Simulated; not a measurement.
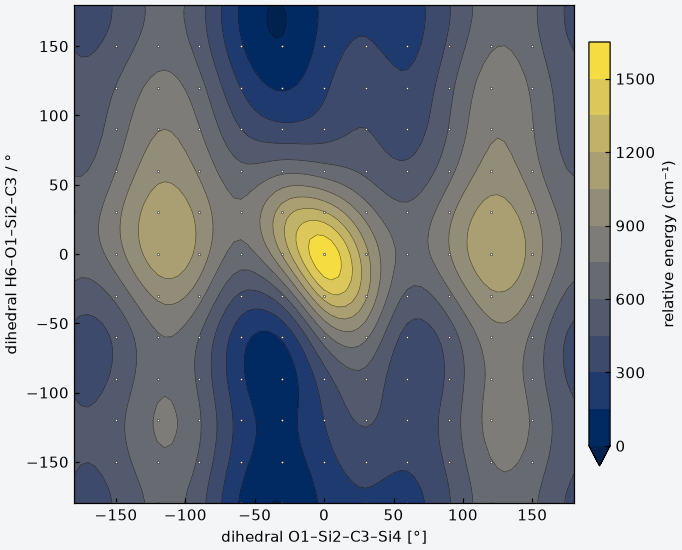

CH₇ClOSi₂, SMILES O[SiH2]C[SiH2]Cl. 
- Coordinates scanned: (1) dihedral O1–Si2–C3–Si4; (2) dihedral H6–O1–Si2–C3.
- Nothing is relaxed (all other coordinates rigid).
- Grid: 12 × 12 points.
- Points are written as (first, second).
- Energies: cm⁻¹, counted from the lowest grid point.
- Method: RHF/def2-SVP.

In the figure: filled contours, dots at the grid points. Between grid points the surface is interpolated.

The lowest grid point is at (−30°, −180°). Higher local minima lie near (−30°, −90°) (66 cm⁻¹ above the lowest at that grid point); (60°, −180°) (248 cm⁻¹ above the lowest at that grid point); (60°, −90°) (345 cm⁻¹ above the lowest at that grid point). The highest grid point, (0°, 0°), lies 1605 cm⁻¹ above the lowest. On the interpolated surface the easiest way out of the lowest well to the well at about (−40°, −85°) passes a barrier of about 117 cm⁻¹, counted from the interpolated bottom of the well. Round the minimum the two coordinates are weakly coupled (coupling 0.06 in units of the two stiffnesses).

The level of theory is changed to RKS PBE0-D4/def2-SVP; with it change the reference geometry, relaxed at the new level; the new grid has 15 × 15 points, laid about the new relaxed structure.

### What does this change do to the map?

The minimum (interpolated where it lies between grid points) moves from about (−35°, 170°) to about (−30°, −75°). The span from the lowest to the highest grid point shrinks from 1605 to 1428 cm⁻¹. The easiest pass out of the lowest well goes from about 117 to about 210 cm⁻¹ on the interpolated surfaces. The curvature at the minimum changes from about 0.2 to 0.29 eV/rad² along dihedral O1–Si2–C3–Si4 and from about 0.058 to 0.14 eV/rad² along dihedral H6–O1–Si2–C3.

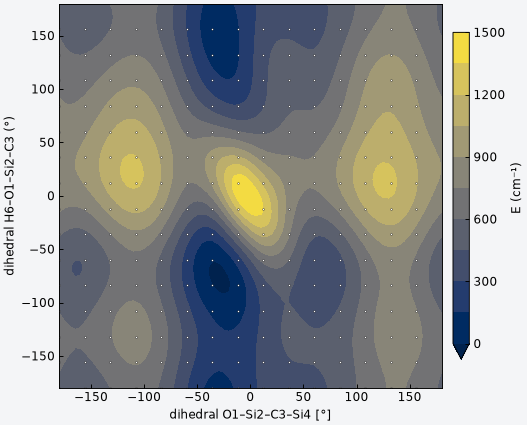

The map after the change, on a colour scale of its own. Drawn: filled contours, dots at the grid points. Between grid points the surface is interpolated.

Cost: of two timed runs behind this (inputs of 12 atoms), the shorter took 9.6 min of wall time and the longer 45 min, on one thread of Arm Neoverse N1 or Arm Neoverse V1. Launch command: `dft run input.yaml --threads 1 --pin off --max-ram 2560MiB --backend cpu --events-out ev --progress --plain --runs-dir out`. The hosts were shared, so the times are rough. The program was a development build.
